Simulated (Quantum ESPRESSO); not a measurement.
# KTaO3, cubic perovskite type, strained in the (001) plane, stepped through biaxial strain in the plane, part 5 of 6

Wanted: a table for KTaO3, cubic perovskite type, strained in the (001) plane against biaxial strain in the plane, and what can be fitted to it.

Quantum ESPRESSO 7.5; plane-wave DFT, PBE, JTH PAW pseudopotentials.

So far. Step 3 (Relaxing cell and ions, -4 %):  The last row is no step: it is a fresh SCF in the final cell with a new plane-wave basis, -3 meV from the row before. Step 6 (Variable-cell relaxation, -3 %):  The last row is no step: it is a fresh SCF in the final cell with a new plane-wave basis, -2 meV from the row before.

## 9. Relaxing cell and ions, 3 %

The input, m7.relax.in:

```
&control
  prefix = 'm7.relax'
  outdir = './out'
  pseudo_dir = './pseudo'
  nstep = 40
  forc_conv_thr = 0.001
  calculation = 'vc-relax'
/
&system
  ibrav = 0
  nat = 5
  ntyp = 3
  ecutwfc = 56
  ecutrho = 448
  occupations = 'fixed'
/
&electrons
  conv_thr = 1e-10
  mixing_beta = 0.6
  electron_maxstep = 120
/
&ions
/
&cell
  cell_dofree = 'z'
  press_conv_thr = 0.3
/
ATOMIC_SPECIES
  K   39.0983  K.GGA_PBE-JTH.UPF
  O   15.9990  O.GGA_PBE-JTH.UPF
  Ta  180.9479  Ta.GGA_PBE-JTH.UPF
CELL_PARAMETERS angstrom
  4.14025205261000 0.00000000000000 0.00000000000000
  0.00000000000000 4.14025205261000 0.00000000000000
  0.00000000000000 0.00000000000000 4.01966218700000
ATOMIC_POSITIONS crystal
  K   0.000000000000 0.000000000000 0.000000000000
  O   0.500000000000 0.500000000000 0.000000000000
  Ta  0.500000000000 0.500000000000 0.500000000000
  O   0.500000000000 0.000000000000 0.500000000000
  O   0.000000000000 0.500000000000 0.500000000000
K_POINTS automatic
  6 6 6 0 0 0
```

The run is started by

```console
OMP_NUM_THREADS=1 mpirun -n 4 pw.x -nk 4 -in m7.relax.in > m7.relax.out
```

The log of the run:

```text
[banner, memory and clock lines left out]
Program PWSCF v.7.5 starts
[...]
Message from routine setup:
[...]
number of electrons       =        40.00
     number of Kohn-Sham states=           20
     kinetic-energy cutoff     =      56.0000  Ry
     charge density cutoff     =     448.0000  Ry
[...]
number of k points=    40
[...]
Dense  grid:    74531 G-vectors     FFT dimensions: (  54,  54,  54)
[...]
Starting wfcs are   55 randomized atomic wfcs
[...]
estimated scf accuracy    <       1.90154337 Ry
[...]
estimated scf accuracy    <       3.30914915 Ry
[...]
estimated scf accuracy    <       0.03248103 Ry
[...]
estimated scf accuracy    <       0.02512250 Ry
[...]
estimated scf accuracy    <       0.00583820 Ry
[...]
estimated scf accuracy    <       0.00493193 Ry
[...]
estimated scf accuracy    <       0.00043909 Ry
[...]
estimated scf accuracy    <       0.00013654 Ry
[...]
estimated scf accuracy    <       0.00003497 Ry
[...]
estimated scf accuracy    <       0.00002139 Ry
[...]
estimated scf accuracy    <       0.00000599 Ry
[...]
estimated scf accuracy    <       0.00000110 Ry
[...]
estimated scf accuracy    <       0.00000016 Ry
[...]
estimated scf accuracy    <       0.00000004 Ry
[...]
estimated scf accuracy    <          8.3E-09 Ry
[...]
estimated scf accuracy    <          7.2E-10 Ry
[...]
estimated scf accuracy    <          2.2E-10 Ry
[...]
estimated scf accuracy    <          1.8E-09 Ry
[...]
estimated scf accuracy    <          7.4E-10 Ry
[...]
estimated scf accuracy    <          5.0E-10 Ry
[...]
estimated scf accuracy    <          2.5E-10 Ry
[...]
highest occupied level (ev):     7.6653
!    total energy              =    -965.68564997 Ry
[...]
estimated scf accuracy    <          2.0E-12 Ry
[...]
one-electron contribution =     -74.81356503 Ry
     hartree contribution      =      60.96416346 Ry
     xc contribution           =     -56.84110019 Ry
     ewald contribution        =    -201.68646949 Ry
[...]
convergence has been achieved in  22 iterations
[...]
Total force =     0.000000     Total SCF correction =     0.000000
[...]
estimated scf accuracy    <       0.00007005 Ry
[...]
estimated scf accuracy    <       0.00005114 Ry
[...]
estimated scf accuracy    <       0.00000239 Ry
[...]
estimated scf accuracy    <       0.00000084 Ry
[...]
estimated scf accuracy    <       0.00000061 Ry
[...]
estimated scf accuracy    <       0.00000014 Ry
[...]
estimated scf accuracy    <       0.00000002 Ry
[...]
estimated scf accuracy    <       0.00000002 Ry
[...]
estimated scf accuracy    <          2.8E-10 Ry
[...]
estimated scf accuracy    <          1.1E-09 Ry
[...]
highest occupied level (ev):     7.7596
!    total energy              =    -965.68623678 Ry
[...]
estimated scf accuracy    <          2.7E-12 Ry
[...]
one-electron contribution =     -74.17283487 Ry
     hartree contribution      =      60.78736818 Ry
     xc contribution           =     -56.86411268 Ry
     ewald contribution        =    -202.12713894 Ry
[...]
convergence has been achieved in  11 iterations
[...]
Total force =     0.000000     Total SCF correction =     0.000000
[...]
estimated scf accuracy    <       0.00002047 Ry
[...]
estimated scf accuracy    <       0.00002676 Ry
[...]
estimated scf accuracy    <       0.00000074 Ry
[...]
estimated scf accuracy    <       0.00000038 Ry
[...]
estimated scf accuracy    <       0.00000011 Ry
[...]
estimated scf accuracy    <       0.00000011 Ry
[...]
estimated scf accuracy    <       0.00000001 Ry
[...]
estimated scf accuracy    <          5.2E-09 Ry
[...]
estimated scf accuracy    <          1.0E-09 Ry
[...]
estimated scf accuracy    <          1.9E-10 Ry
[...]
estimated scf accuracy    <          3.3E-11 Ry
[...]
estimated scf accuracy    <          1.9E-11 Ry
[...]
estimated scf accuracy    <          1.2E-12 Ry
[...]
highest occupied level (ev):     7.8056
!    total energy              =    -965.68630253 Ry
[...]
estimated scf accuracy    <          2.2E-14 Ry
[...]
one-electron contribution =     -73.86403885 Ry
     hartree contribution      =      60.70313449 Ry
     xc contribution           =     -56.87548195 Ry
     ewald contribution        =    -202.33995450 Ry
[...]
convergence has been achieved in  14 iterations
[...]
Total force =     0.000000     Total SCF correction =     0.000000
[...]
estimated scf accuracy    <       0.00000006 Ry
[...]
estimated scf accuracy    <       0.00000008 Ry
[...]
estimated scf accuracy    <          2.2E-09 Ry
[...]
estimated scf accuracy    <          1.2E-09 Ry
[...]
estimated scf accuracy    <          3.0E-10 Ry
[...]
estimated scf accuracy    <          3.1E-10 Ry
[...]
estimated scf accuracy    <          3.2E-11 Ry
[...]
estimated scf accuracy    <          1.5E-11 Ry
[...]
estimated scf accuracy    <          3.7E-12 Ry
[...]
highest occupied level (ev):     7.8030
!    total energy              =    -965.68630275 Ry
[...]
estimated scf accuracy    <          1.6E-13 Ry
[...]
one-electron contribution =     -73.88106132 Ry
     hartree contribution      =      60.70775961 Ry
     xc contribution           =     -56.87485043 Ry
     ewald contribution        =    -202.32821452 Ry
[...]
convergence has been achieved in  10 iterations
[...]
Total force =     0.000000     Total SCF correction =     0.000000
[...]
number of electrons       =        40.00
     number of Kohn-Sham states=           20
     kinetic-energy cutoff     =      56.0000  Ry
     charge density cutoff     =     448.0000  Ry
[...]
number of k points=    40
[...]
Dense  grid:    73787 G-vectors     FFT dimensions: (  54,  54,  54)
[...]
Starting wfcs are   55 randomized atomic wfcs
[...]
estimated scf accuracy    <       1.80024414 Ry
[...]
estimated scf accuracy    <       2.65394029 Ry
[...]
estimated scf accuracy    <       0.02324475 Ry
[...]
estimated scf accuracy    <       0.01881845 Ry
[...]
estimated scf accuracy    <       0.00349651 Ry
[...]
estimated scf accuracy    <       0.00291336 Ry
[...]
estimated scf accuracy    <       0.00009248 Ry
[...]
estimated scf accuracy    <       0.00038327 Ry
[...]
estimated scf accuracy    <       0.00016126 Ry
[...]
estimated scf accuracy    <       0.00000277 Ry
[...]
estimated scf accuracy    <       0.00000625 Ry
[...]
estimated scf accuracy    <       0.00000777 Ry
[...]
estimated scf accuracy    <       0.00000214 Ry
[...]
estimated scf accuracy    <          6.8E-09 Ry
[...]
estimated scf accuracy    <       0.00000001 Ry
[...]
estimated scf accuracy    <       0.00000003 Ry
[...]
estimated scf accuracy    <       0.00000002 Ry
[...]
estimated scf accuracy    <          8.1E-11 Ry
[...]
estimated scf accuracy    <          1.2E-09 Ry
[...]
estimated scf accuracy    <          1.0E-09 Ry
[...]
estimated scf accuracy    <          2.4E-10 Ry
[...]
estimated scf accuracy    <          3.7E-12 Ry
[...]
estimated scf accuracy    <          4.3E-12 Ry
[...]
highest occupied level (ev):     7.8031
!    total energy              =    -965.68616881 Ry
[...]
estimated scf accuracy    <          6.7E-13 Ry
[...]
one-electron contribution =     -73.88089574 Ry
     hartree contribution      =      60.70768231 Ry
     xc contribution           =     -56.87480334 Ry
     ewald contribution        =    -202.32821452 Ry
[...]
convergence has been achieved in  24 iterations
[...]
Total force =     0.000000     Total SCF correction =     0.000000
[...]
```

Elapsed: 95 s, on 4 MPI ranks of Intel Xeon Platinum 8559C (Emerald Rapids), shared host; peak memory 0.74 GiB; 6.3 min of CPU time.

Step by step:

| step | energy less that of the first step (eV) | largest force (eV/Å) | volume (Å³) |
| --- | --- | --- | --- |
| 1 | 0.0000 | 0.0000 | 68.90 |
| 2 | -0.0080 | 0.0000 | 68.43 |
| 3 | -0.0089 | 0.0000 | 68.20 |
| 4 | -0.0089 | 0.0000 | 68.21 |
| 5 | -0.0071 | 0.0000 | 68.21 |

| conventional cell, symmetrised | before | after | change |
| --- | --- | --- | --- |
| a (Å) | 4.140 | 4.140 | +0.0 % |
| b (Å) | 4.140 | 4.140 | +0.0 % |
| c (Å) | 4.020 | 3.979 | -1.0 % |
| volume (Å³/atom) | 13.78 | 13.64 | -1.0 % |

Final coordinates:

```xyz
5
Lattice="4.1403 0.0000 0.0000 0.0000 4.1403 0.0000 0.0000 0.0000 3.9794" Properties=species:S:1:pos:R:3 pbc="T T T"
K     0.0000    0.0000    0.0000
O     2.0701    2.0701    0.0000
Ta    2.0701    2.0701    1.9897
O     2.0701    0.0000    1.9897
O     0.0000    2.0701    1.9897
```

 The last row is no step: it is a fresh SCF in the final cell with a new plane-wave basis, +2 meV from the row before.

Read from the output:

- free energy: -13138.8297 eV
- valence top, on the run's zero: 7.803 eV

## 10. Ground state, 3 %

The input, m7.scf.in:

```
&control
  prefix = 'm7.scf'
  outdir = './out'
  pseudo_dir = './pseudo'
  calculation = 'scf'
  tprnfor = .true.
/
&system
  ibrav = 0
  nat = 5
  ntyp = 3
  ecutwfc = 45
  ecutrho = 360
  occupations = 'fixed'
  nbnd = 24
/
&electrons
  conv_thr = 1e-09
  mixing_beta = 0.6
  electron_maxstep = 120
/
ATOMIC_SPECIES
  K   39.0983  K.GGA_PBE-JTH.UPF
  O   15.9990  O.GGA_PBE-JTH.UPF
  Ta  180.9479  Ta.GGA_PBE-JTH.UPF
CELL_PARAMETERS angstrom
  4.14025205300000 0.00000000000000 0.00000000000000
  0.00000000000000 4.14025205300000 0.00000000000000
  0.00000000000000 0.00000000000000 3.97939192600000
ATOMIC_POSITIONS crystal
  K   0.000000000000 0.000000000000 0.000000000000
  O   0.500000000000 0.500000000000 0.000000000000
  Ta  0.500000000000 0.500000000000 0.500000000000
  O   0.500000000000 0.000000000000 0.500000000000
  O   0.000000000000 0.500000000000 0.500000000000
K_POINTS automatic
  6 6 6 0 0 0
```

The run is started by

```console
OMP_NUM_THREADS=1 mpirun -n 4 pw.x -nk 4 -in m7.scf.in > m7.scf.out
```

The log of the run:

```text
[banner, memory and clock lines left out]
Program PWSCF v.7.5 starts
[...]
Message from routine setup:
[...]
number of electrons       =        40.00
     number of Kohn-Sham states=           24
     kinetic-energy cutoff     =      45.0000  Ry
     charge density cutoff     =     360.0000  Ry
[...]
number of k points=    40
[...]
Dense  grid:    53201 G-vectors     FFT dimensions: (  48,  48,  45)
[...]
Starting wfcs are   55 randomized atomic wfcs
[...]
estimated scf accuracy    <       1.87645940 Ry
[...]
estimated scf accuracy    <       4.05594458 Ry
[...]
estimated scf accuracy    <       0.09613024 Ry
[...]
estimated scf accuracy    <       0.04463317 Ry
[...]
estimated scf accuracy    <       0.00872425 Ry
[...]
estimated scf accuracy    <       0.00474066 Ry
[...]
estimated scf accuracy    <       0.00130322 Ry
[...]
estimated scf accuracy    <       0.00023312 Ry
[...]
estimated scf accuracy    <       0.00000439 Ry
[...]
estimated scf accuracy    <       0.00000411 Ry
[...]
estimated scf accuracy    <       0.00000083 Ry
[...]
estimated scf accuracy    <       0.00000063 Ry
[...]
estimated scf accuracy    <       0.00000015 Ry
[...]
estimated scf accuracy    <          9.9E-09 Ry
[...]
highest occupied, lowest unoccupied level (ev):     7.8041    9.7464
!    total energy              =    -965.68227941 Ry
[...]
estimated scf accuracy    <          9.0E-10 Ry
[...]
one-electron contribution =     -73.87627167 Ry
     hartree contribution      =      60.70600427 Ry
     xc contribution           =     -56.87325982 Ry
     ewald contribution        =    -202.32821451 Ry
[...]
convergence has been achieved in  15 iterations
[...]
Total force =     0.000000     Total SCF correction =     0.000000
[...]
```

Elapsed: 15 s, on 4 MPI ranks; peak memory 0.44 GiB; 59 s of CPU time.

Numbers from this step:

| Property | Result |
| --- | --- |
| free energy | -13138.7767 eV |
| valence top, on the run's zero | 7.804 eV |
| conduction bottom, on the run's zero | 9.746 eV |
| gap by band count | 1.942 eV |

## 11. Complex bands with pwcond.x, 3 %

The input, m7.cbs.in:

```
&inputcond
  outdir = './out'
  prefixl = 'm7.scf'
  band_file = 'm7.cbs'
  ikind = 0
  ewind = 4.0
  epsproj = 1e-05
  nz1 = 7
  energy0 = 4.5
  denergy = -0.1
/
3
  0.00000000 0.00000000 1.00000000
  0.50000000 0.00000000 1.00000000
  0.50000000 0.50000000 1.00000000
56
```

The run is started by

```console
OMP_NUM_THREADS=1 mpirun -n 4 pwcond.x -in m7.cbs.in > m7.cbs.out
```

The log of the run:

```text
[banner, memory and clock lines left out]
Program PWCOND v.7.5 starts
[citation notice left out]

[...]
./out/m7.scf.save/
     file K.GGA_PBE-JTH.UPF: wavefunction(s)  3S 4S 3P 4P 0D renormalized
     file O.GGA_PBE-JTH.UPF: wavefunction(s)  0S 2P 0P renormalized
     file Ta.GGA_PBE-JTH.UPF: wavefunction(s)  5S 6S 5P 6P 5D 0D renormalized

     IMPORTANT: XC functional enforced from input :
     Exchange-correlation= PBE
                           (   1   4   3   4   0   0   0)
     Any further DFT definition will be discarded
[...]
Right moving states:
   k1(2pi/a)   k2(2pi/a)   E-Ef (eV)
   0.1787062  -0.0000000  -0.9000000
   0.1787062  -0.0000000  -0.9000000
 Left moving states:
   k1(2pi/a)   k2(2pi/a)   E-Ef (eV)
  -0.1787062  -0.0000000  -0.9000000
  -0.1787062  -0.0000000  -0.9000000

---  E-Ef =   -1.0000000  k =    0.5000000   0.5000000
---  ie =         56  ik =          3
 Nchannels of the left tip =            2
 Right moving states:
   k1(2pi/a)   k2(2pi/a)   E-Ef (eV)
   0.1589109  -0.0000000  -1.0000000
   0.1589109  -0.0000000  -1.0000000
 Left moving states:
   k1(2pi/a)   k2(2pi/a)   E-Ef (eV)
  -0.1589109  -0.0000000  -1.0000000
  -0.1589109  -0.0000000  -1.0000000

[...]
```

It took 2.2 min on 4 MPI ranks; peak memory 0.34 GiB.

K across = (0, 0) in the cell's reciprocal vectors; values within 0.0025 1/Å of each other count once, columns are sorted by size at each energy, a dash where no further value was kept. Table of Im kz of the slowest decaying states by energy, zero at the highest filled level of the SCF mesh:

| energy (eV) | decay 1 (Å⁻¹) | decay 2 (Å⁻¹) | decay 3 (Å⁻¹) |
| --- | --- | --- | --- |
| -1.000 | 0.102 | 0.399 | 0.587 |
| -0.500 | 0.107 | 0.188 | 0.368 |
| 0.000 | 0.197 | 0.24 | 0.506 |
| 0.500 | 0.238 | 0.245 | 0.554 |
| 1.000 | 0.224 | 0.263 | 0.572 |
| 1.500 | 0.173 | 0.278 | 0.578 |
| 2.000 | 0.287 | 0.576 | 0.657 |
| 2.500 | 0.29 | 0.565 | 0.593 |
| 3.000 | 0.289 | 0.545 | 0.66 |
| 3.500 | 0.283 | 0.517 | 0.651 |
| 4.000 | 0.272 | 0.477 | 0.636 |
| 4.500 | 0.255 | 0.422 | 0.613 |

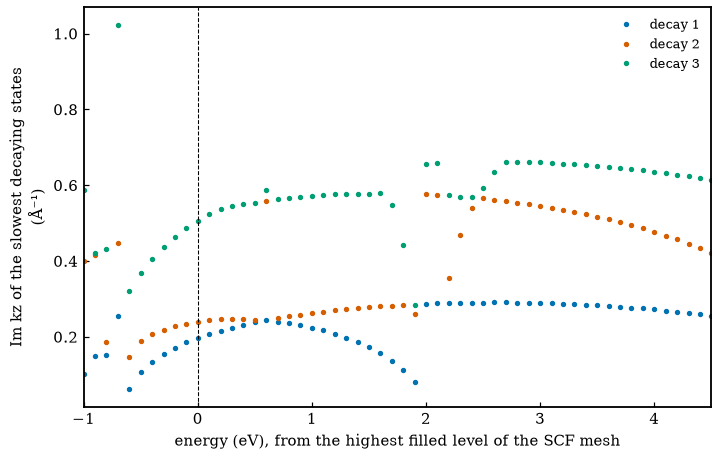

Im kz of the slowest decaying states against energy.

(Continued in part 6 of 6.)

[Logs are printed without paths, hosts, clocks, repeated set-up lines and the standing remarks that a program may print on its own settings, such as how far it seeks lower states.]

[Hosts, paths, dates, database ids (printed as entryN), source tags and the programs' standing remarks are cut or masked in the printed files.]

[Maps of the electrostatic potential energy from the unnamed code leave out the sawtooth potential of an applied field or a dipole correction, so their vacuum need not be flat; planar profiles and work functions include it.]
